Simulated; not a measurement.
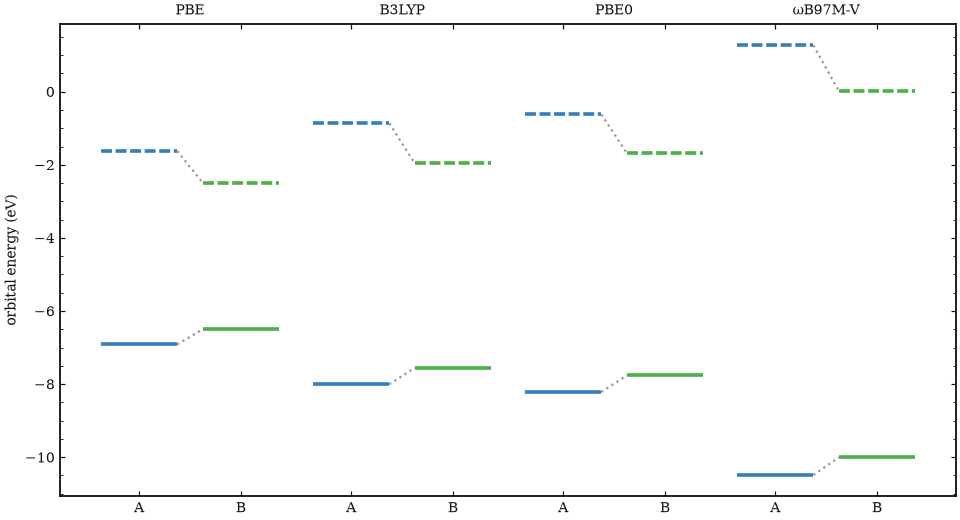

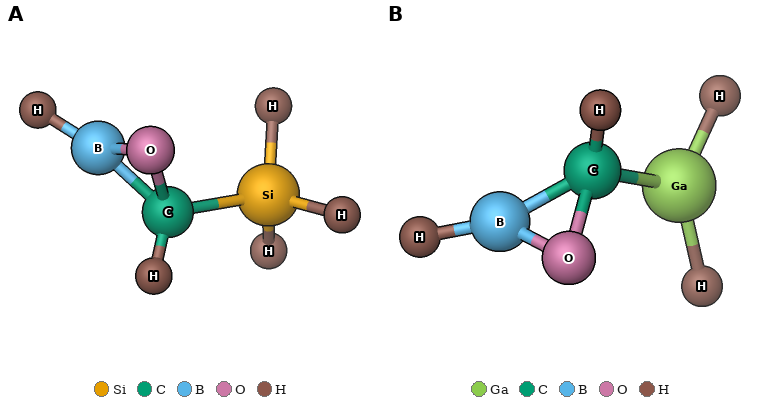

One change: A, CH₅BOSi (SMILES [SiH3][C@@H]1BO1), becomes B, CH₄BGaO (SMILES [GaH2][C@H]1BO1). SiH₃ on C is replaced by GaH₂. HOMO (solid) and LUMO (dashed) computed in def2-TZVPP at PBE0-D4/def2-TZVP geometries, both minima by their frequencies, gas phase. Empty levels above zero depend strongly on the basis.

What does the change do to HOMO and LUMO?

PBE: the HOMO rises by 0.41 eV, the LUMO falls by 0.87 eV, and the separation goes from 5.29 to 4.01 eV. B3LYP: the HOMO rises by 0.45 eV, the LUMO falls by 1.10 eV, and the separation goes from 7.14 to 5.59 eV. PBE0: the HOMO rises by 0.46 eV, the LUMO falls by 1.05 eV, and the separation goes from 7.60 to 6.08 eV. ωB97M-V: the HOMO rises by 0.48 eV, the LUMO falls by 1.25 eV, and the separation goes from 11.76 to 10.02 eV.

Do the functionals agree on the effect?

They agree on the direction for both levels; the HOMO shift lies between 0.41 and 0.48 eV and the LUMO shift between −1.25 and −0.87 eV, while the separations themselves differ by up to 6.5 eV between functionals.
